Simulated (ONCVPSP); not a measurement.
# Pseudopotential generation for Co: ONCV, PBE

Task: generate the file, and judge it by its errors in other configurations, its logarithmic derivatives, its ghosts and its cutoff.

Method: ONCVPSP 4.0.1, PBE, scalar-relativistic.

### Step 1. Starting point

The settings as typed:

| Property | Result |
| --- | --- |
| element | cobalt (Co, Z = 27) |
| type | optimised norm-conserving Vanderbilt (ONCV) |
| frozen core | [Ne] 3s2 |
| valence charge | 15 |
| reference configuration | 3p6 3d7 4s2 |
| partial waves | 4s: rc 1.90 bohr, ncon 4, nbas 7, qcut 2.9 1/bohr, 2 projectors, debl 0.4 Ha; 3p: rc 1.05 bohr, ncon 4, nbas 9, qcut 11.2 1/bohr, 2 projectors, debl 3.4 Ha; 3d: rc 1.00 bohr, ncon 3, nbas 7, qcut 12.6 1/bohr, 3 projectors, debl 2.1 Ha |
| local potential | polynomial inside 1.00 bohr (lpopt 5, dvloc0 1 Ha) |
| core correction | polynomial model core, fcfact 0.5 |

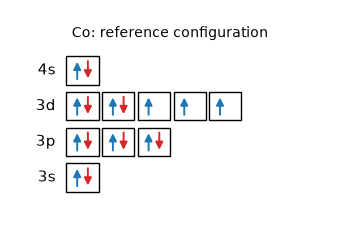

The outer shells as boxes. The arrows follow Hund's rule for the drawing; the calculation itself is spin-unpolarised.

The nodes and maxima of the atom's own shells, from an earlier all-electron run, set the scale for the radii.

All-electron outer shells of the reference configuration (PBE, scalar-relativistic, ld1.x):

```
shell  level (eV)  outermost node (bohr)  outermost maximum (bohr)
   3s     -102.40                   0.31                      0.66
   3p      -65.64                   0.28                      0.68
   3d       -8.20                      –                      0.66
   4s       -5.47                   0.96                      2.32
   4p       -1.28                   1.05                      3.25
```

### Step 2. Generating the potential

Contents of Co.dat:

```
# ATOM AND REFERENCE CONFIGURATION
# atsym  z   nc   nv     iexc    psfile
  Co 27.00    4    3        4      upf
#
#   n    l    f
    1    0    2.00
    2    0    2.00
    2    1    6.00
    3    0    2.00
    3    1    6.00
    3    2    7.00
    4    0    2.00
#
# PSEUDOPOTENTIAL AND OPTIMIZATION
# lmax
    2
#
#   l,   rc,      ep,       ncon, nbas, qcut
    0    1.90    0.00    4    7    2.90
    1    1.05    0.00    4    9   11.20
    2    1.00    0.00    3    7   12.60
#
# LOCAL POTENTIAL
# lloc, lpopt,  rc(5),   dvloc0
    4    5    1.00    1.00
#
# VANDERBILT-KLEINMAN-BYLANDER PROJECTORs
# l, nproj, debl
    0    2    0.40
    1    2    3.40
    2    3    2.10
#
# MODEL CORE CHARGE
# icmod, fcfact, rcfact
    1    0.50    0.00
#
# LOG DERIVATIVE ANALYSIS
# epsh1, epsh2, depsh
   -4.00    5.00    0.02
#
# OUTPUT GRID
# rlmax, drl
    6.00    0.01
#
# TEST CONFIGURATIONS
# ncnf
    4
# nvcnf
#   n    l    f
    3
    3    1    6.00
    3    2    7.00
    4    0    1.00
#
    3
    3    1    6.00
    3    2    7.00
    4    0    0.00
#
    3
    3    1    6.00
    3    2    6.00
    4    0    0.00
#
    3
    3    1    6.00
    3    2    8.00
    4    0    0.00
#
```

The run is started by

```bash
$ oncvpsp.x < Co.dat > Co.out
```

Output in Co.out (without the consistency checks and plot data):

```text
ONCVPSP  (Optimized Norm-Conservinng Vanderbilt PSeudopotential)
scalar-relativistic version 4.0.1

#   n    l    f        energy (Ha)
    1    0    2.00    -2.7904129E+02
    2    0    2.00    -3.3037771E+01
    2    1    6.00    -2.8294827E+01
    3    0    2.00    -3.7633027E+00
    3    1    6.00    -2.4121014E+00
    3    2    7.00    -3.0149814E-01
    4    0    2.00    -2.0102196E-01

Reference configufation results
  iterations    28
  all-electron total energy (Ha)   -1.39314596D+03

Begin loop to  construct optimized pseudo wave functions
and semi-local pseudopoentials for all angular momenta

   Wellstate for l =  0  n =  5
     eigenvalue =   0.1990
     asymptotic potential =   0.6990
     half-point radius =  8.0250

Calculating optimized projector #   1

 for l=   0

    Fraction of norm inside rc  0.183677
    Optimizing pswf for qcut=   2.91 a_B^-1,  ecut=   4.23 Ha
    Residual kinetic energy error=  1.72D-03 Ha

    Energy error per electron        Cutoff
         Ha          eV             Ha
         0.01000     0.27211        2.76
         0.00100     0.02721        4.86
         0.00010     0.00272       12.23
         0.00001     0.00027       23.16

Calculating optimized projector #   2

 for l=   0

    Fraction of norm inside rc  0.089070
    Optimizing pswf for qcut=   2.91 a_B^-1,  ecut=   4.23 Ha
    Residual kinetic energy error=  1.91D-03 Ha

    Energy error per electron        Cutoff
         Ha          eV             Ha
         0.01000     0.27211        2.60
         0.00100     0.02721        7.27
         0.00010     0.00272       36.94
         0.00001     0.00027       46.73

   Wellstate for l =  1  n =  5
     eigenvalue =   0.9879
     asymptotic potential =   1.4879
     half-point radius =  4.2995

Calculating optimized projector #   1

 for l=   1

    Fraction of norm inside rc  0.789095
    Optimizing pswf for qcut=  11.19 a_B^-1,  ecut=  62.62 Ha
    Residual kinetic energy error=  1.41D-06 Ha

    Energy error per electron        Cutoff
         Ha          eV             Ha
         0.01000     0.27211       29.18
         0.00100     0.02721       37.04
         0.00010     0.00272       43.41
         0.00001     0.00027       48.67

Calculating optimized projector #   2

 for l=   1

    Fraction of norm inside rc  0.030072
    Optimizing pswf for qcut=  11.19 a_B^-1,  ecut=  62.62 Ha
    Residual kinetic energy error=  8.37D-07 Ha

    Energy error per electron        Cutoff
         Ha          eV             Ha
         0.01000     0.27211       21.45
         0.00100     0.02721       30.22
         0.00010     0.00272       37.62
         0.00001     0.00027       43.57

   Wellstate for l =  2  n =  4
     eigenvalue =   1.7985
     asymptotic potential =   2.2985
     half-point radius =  2.1712

   Wellstate for l =  2  n =  5
     eigenvalue =   3.8985
     asymptotic potential =   4.3985
     half-point radius =  2.4496

Calculating optimized projector #   1

 for l=   2

    Fraction of norm inside rc  0.563401
    Optimizing pswf for qcut=  12.62 a_B^-1,  ecut=  79.60 Ha
    Residual kinetic energy error=  1.58D-04 Ha

    Energy error per electron        Cutoff
         Ha          eV             Ha
         0.01000     0.27211       60.51
         0.00100     0.02721       71.13
         0.00010     0.00272       96.79
         0.00001     0.00027      273.73

Calculating optimized projector #   2

 for l=   2

    Fraction of norm inside rc  0.136250
    Optimizing pswf for qcut=  12.62 a_B^-1,  ecut=  79.60 Ha
    Residual kinetic energy error=  2.00D-04 Ha

    Energy error per electron        Cutoff
         Ha          eV             Ha
         0.01000     0.27211       60.25
         0.00100     0.02721       72.38
         0.00010     0.00272       84.29
         0.00001     0.00027      187.81

Calculating optimized projector #   3

 for l=   2

    Fraction of norm inside rc  0.066885
    Optimizing pswf for qcut=  12.62 a_B^-1,  ecut=  79.60 Ha
    Residual kinetic energy error=  4.05D-04 Ha

    Energy error per electron        Cutoff
         Ha          eV             Ha
         0.01000     0.27211       62.16
         0.00100     0.02721       75.15
         0.00010     0.00272       99.31
         0.00001     0.00027      209.69

Construct Vanderbilt / Kleinmman-Bylander projectors

B matrix Hermiticity error, ll=   0
   1   2    9.5776E-06

  Orthonormal projector coefficients  1.2777E+01  2.5541E+00

B matrix Hermiticity error, ll=   1
   1   2   -3.4230E-04

  Orthonormal projector coefficients  2.4042E+00 -5.4178E-01

B matrix Hermiticity error, ll=   2
   1   2    3.1705E-04
   1   3   -4.7421E-04
   2   3    1.5696E-04

  Orthonormal projector coefficients -2.4650E+01 -1.2258E+01 -3.5998E+00

Model core correction analysis
  based on d2Exc/dn_idn_j

d2excae - all-electron derivatives

   -3.846290D-02   -2.842000D-02   -2.003215D-03
   -2.849823D-02   -2.540738D-02   -2.966633D-03
   -2.346442D-03   -3.844716D-03   -2.517440D-03

d2excps - pseudofunction derivatives with no core correction

   -4.429040D-02   -3.483421D-02   -1.583578D-03
   -3.491707D-02   -2.994125D-02   -2.942993D-03
   -1.946821D-03   -3.872429D-03   -2.641230D-03

rms 2nd derivative error    3.904581E-03

Polynomial model core charge

d2excps - pseudofunction derivatives with core correction

   -3.756824D-02   -3.044120D-02   -1.522574D-03
   -3.051930D-02   -2.670136D-02   -2.837723D-03
   -1.865734D-03   -3.715720D-03   -2.538691D-03

rms 2nd derivative error    1.112582E-03

Pseudoatom total energy -107.141556

Diagnostic tests using Vanderbilt-Kleinman-Bylander pseudopotentials
  1 or more projectors used as specified by nproj input data

   l    rcore       rmatch      e in        delta e   norm test  slope test

   0   1.9015644   1.9593001  -0.2010220  -0.0000001   1.0000195   1.0000138
   0   1.9015644   1.9593001   0.1989780   0.0000029   1.0000853   1.0000853

   1   1.0517462   1.0836795  -2.4121014  -0.0000177   1.0001821   1.0002153
   1   1.0517462   1.0836795   0.9878986   0.0000287   1.0004147   1.0004147

   2   1.0025986   1.0330397  -0.3014981  -0.0001174   1.0000850   0.9998667
   2   1.0025986   1.0330397   1.7985018  -0.0000298   1.0003103   1.0003103
   2   1.0025986   1.0330397   3.8985018   0.0000157   1.0004641   1.0004641

 Testing for bound ghosts
   n   l    E NL Schr. Eq   E Basis Diag.   E Cutoff

       0                       -1.526795     51.36  WARNING - GHOST(-)
   1   0       -0.201022       -0.183383     51.36

   2   1       -2.412119       -2.411732    357.49

   3   2       -0.301616       -0.276798    342.26

 Testing for highly-localized positive-energy ghosts
       l    <radius>/rc     E Basis Diag.   E Cutoff

Test configuration 0

   n   l     f        eae           eps        diff
   1   0  2.0000 -279.04129361
   2   0  2.0000  -33.03777093
   2   1  6.0000  -28.29482653
   3   0  2.0000   -3.76330270
   3   1  6.0000   -2.41210144   -2.41211913   -1.77D-05
   3   2  7.0000   -0.30149814   -0.30161552   -1.17D-04
   4   0  2.0000   -0.20102196   -0.20102203   -7.01D-08

    Total energies and differences
      AE_ref= -1.39314596D+03  AE_tst= -1.39314596D+03  dif=  0.00D+00
      PS_ref= -1.07141556D+02  PS_tst= -1.07141556D+02  dif=  1.71D-13
      PSP excitation error= -1.71D-13

Test configuration 1

   n   l     f        eae           eps        diff
   1   0  2.0000 -279.36759378
   2   0  2.0000  -33.35691557
   2   1  6.0000  -28.61456758
   3   0  2.0000   -4.08745788
   3   1  6.0000   -2.73676600   -2.73440981    2.36D-03
   3   2  7.0000   -0.62324404   -0.62198496    1.26D-03
   4   0  1.0000   -0.46903058   -0.46966582   -6.35D-04

    Total energies and differences
      AE_ref= -1.39314596D+03  AE_tst= -1.39281409D+03  dif=  3.32D-01
      PS_ref= -1.07141556D+02  PS_tst= -1.06809394D+02  dif=  3.32D-01
      PSP excitation error= -2.93D-04

Test configuration 2

   n   l     f        eae           eps        diff
   1   0  2.0000 -279.74961545
   2   0  2.0000  -33.72818336
   2   1  6.0000  -28.98672406
   3   0  2.0000   -4.46431717
   3   1  6.0000   -3.11384592   -3.10792327    5.92D-03
   3   2  7.0000   -0.99457889   -0.99122110    3.36D-03

    Total energies and differences
      AE_ref= -1.39314596D+03  AE_tst= -1.39219723D+03  dif=  9.49D-01
      PS_ref= -1.07141556D+02  PS_tst= -1.06191231D+02  dif=  9.50D-01
      PSP excitation error= -1.60D-03

Test configuration 3

   n   l     f        eae           eps        diff
   1   0  2.0000 -280.48161099
   2   0  2.0000  -34.48219464
   2   1  6.0000  -29.73874515
   3   0  2.0000   -5.17238321
   3   1  6.0000   -3.81319088   -3.80894377    4.25D-03
   3   2  6.0000   -1.65982375   -1.65586596    3.96D-03

    Total energies and differences
      AE_ref= -1.39314596D+03  AE_tst= -1.39087905D+03  dif=  2.27D+00
      PS_ref= -1.07141556D+02  PS_tst= -1.04876750D+02  dif=  2.26D+00
      PSP excitation error=  2.10D-03

Test configuration 4

   n   l     f        eae           eps        diff
   1   0  2.0000 -279.16339269
   2   0  2.0000  -33.12866198
   2   1  6.0000  -28.38863049
   3   0  2.0000   -3.88133864
   3   1  6.0000   -2.53639014   -2.53137270    5.02D-03
   3   2  8.0000   -0.44989369   -0.44828697    1.61D-03

    Total energies and differences
      AE_ref= -1.39314596D+03  AE_tst= -1.39290814D+03  dif=  2.38D-01
      PS_ref= -1.07141556D+02  PS_tst= -1.06899601D+02  dif=  2.42D-01
      PSP excitation error= -4.14D-03
```

Run time: 3.4 s. Hardware: 1 thread, shared host.

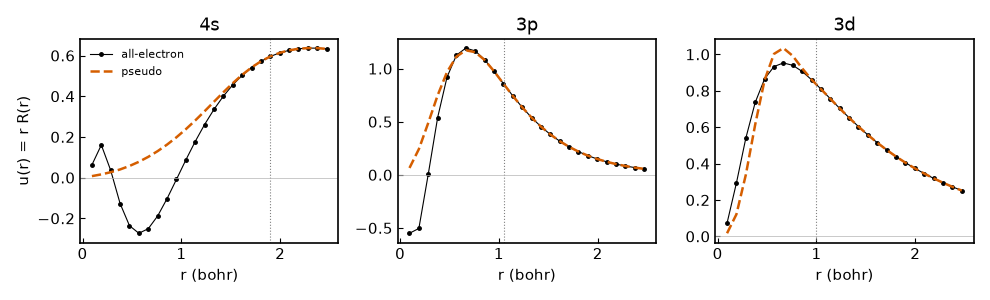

All-electron and pseudo partial waves (4s, 3p, 3d), with the matching radii dotted. The curves join 26 sampled radii, too few to resolve the innermost nodes.

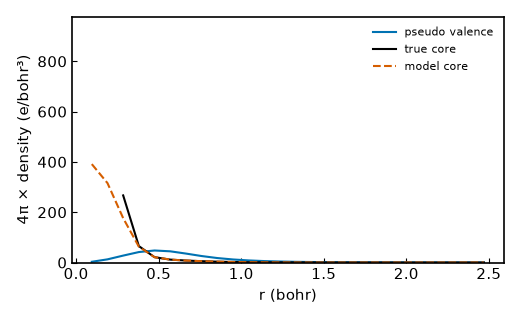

Valence density, true core and model core. The true core is left out near the nucleus, where the program caps it.

### Step 3. Transferability, from the output's test configurations

The tests as a table, with energies relative to 3p6 3d7 4s2.

| valence configuration | charge | ΔE all-electron (eV) | error AE − PS (meV) |
| --- | --- | --- | --- |
| 3p6 3d7 4s1 | +1 | 9.031 | -8.0 |
| 3p6 3d7 4s0 | +2 | 25.816 | -44 |
| 3p6 3d6 4s0 | +3 | 61.686 | +57 |
| 3p6 3d8 4s0 | +1 | 6.471 | -113 |

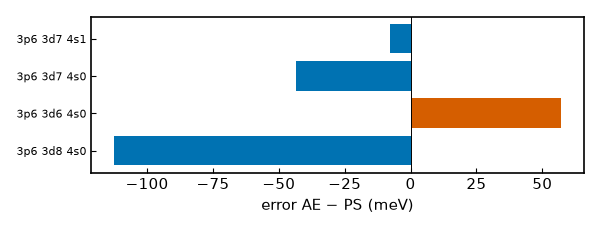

Error of the potential in each test configuration.

### Step 4. Scattering by logarithmic derivatives

Taken from the files of the generation run. The phase is arctan(r·R′/R) of the radial function R, unwrapped, with energies in Ha. A pole is an energy at which the radial function vanishes at the test radius. The pseudo phase is shifted by a multiple of π to meet the all-electron one at the reference energy. Levels narrower than the energy grid can be missing from the poles. The last column is the largest difference on the grid between −0.5 and +0.5 Ha.

| channel | radius (bohr) | reference (Ha) | poles AE | poles PS | window around the reference with phases within 0.05 rad (Ha) | largest difference near zero (rad) |
| --- | --- | --- | --- | --- | --- | --- |
| s | 1.92 | -0.20 | -3.73, 2.51 | -1.53, 2.46 | -1.5 to 3.6 | 0.000 |
| p | 1.06 | -2.41 | -0.20 | -0.20 | the whole range | 0.000 |
| d | 1.01 | -0.30 | 2.17 | 2.17 | the whole range | 0.000 |

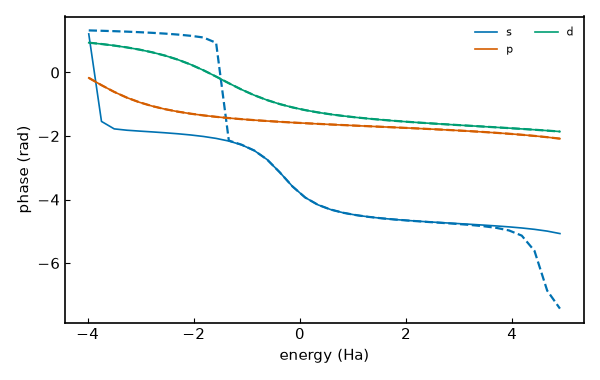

Phases by channel: all-electron solid, pseudo dashed.

### Step 5. Plane-wave cutoff and ghosts

Read off the output, the cutoffs (Ha) at which the residual kinetic energy of the hardest occupied pseudo-wave falls to 1 and 0.1 mHa per electron: 71 Ha and 97 Ha.

The program's own ghost test: GHOST(-) flagged for s at -41.5 eV; no localised positive-energy state flagged.

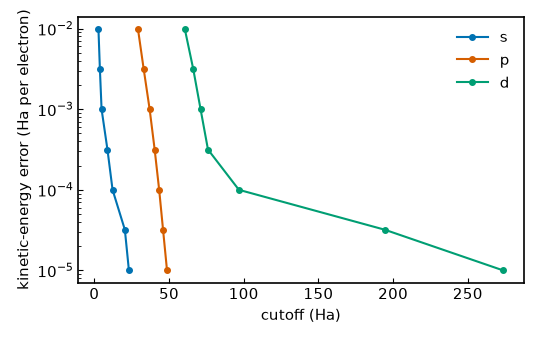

Convergence profile of the first projector's wave in each channel.

### Step 6. Outcome

| quantity | value |
| --- | --- |
| cutoffs for 1 and 0.1 mHa per electron, occupied waves | 71 Ha and 97 Ha |
| bound ghosts | s at -41.55 eV |
| GHOST(+) flags | none at low energy |
| largest test error (AE − PS) | -113 meV, for 3p6 3d8 4s0 |
| largest phase difference near zero energy, channels read | 0.000 rad |
| rms error of d²Exc/dn², without and with the model core | 3.90 and 1.11 mHa |

What this shows: A bound ghost (s) makes it unfit for use: electrons can fall into a state that the atom doesn't have. The worst unpolarised test, 3p6 3d8 4s0, is off by 113 meV on 6.5 eV; by total energies transferability rates as poor. By its cutoff, 71 Ha for the looser tolerance, it is very hard. At the looser tolerance the 3d wave is the slowest; 3p needs 37 Ha. Near zero energy the phases of the channels with partial waves agree within 0.001 rad. All of this concerns the isolated atom, not yet a solid.
